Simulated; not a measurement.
# NaI: infrared lines

A single layer of NaI with a square cell, 3.5 Å from its lowest to its highest nuclei, a = 4.505 Å in the plane. Zone-centre modes computed with PBE by linear response (a plane-wave cutoff of 420 eV and 4 × 4 × 1 k-points). Each line is drawn with a width of 4 cm⁻¹, chosen for the plot; the lines are those of transverse modes.

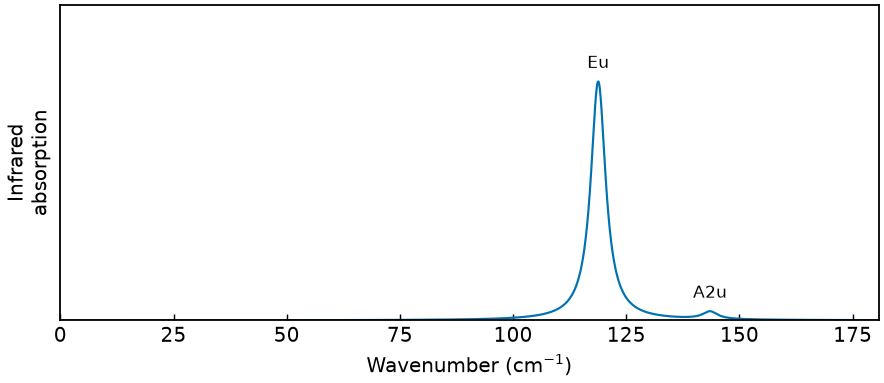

**At which wavenumber is the strongest infrared line?** 118.8 cm⁻¹.

**How many lines does the infrared spectrum show, counting those above 3 % of the strongest?** Two, although there are 9 optical modes at the zone centre.

| frequency (cm⁻¹) | modes | symmetry | infrared (strongest = 100) |
| --- | --- | --- | --- |
| 33.1 | 2 | Eg | 0 |
| 56.0 | 1 | A1g | 0 |
| 108.9 | 1 | A1g | 0 |
| 118.8 | 2 | Eu | 100 |
| 122.4 | 2 | Eg | 0 |
| 143.5 | 1 | A2u | 3.2 |

Cost of the run (DFPT phonons, PBE, NaI, 4 atoms, k-mesh 4×4×1, cutoff 420 eV): 64 s of wall time on 8 threads of Arm Neoverse V1, shared host.
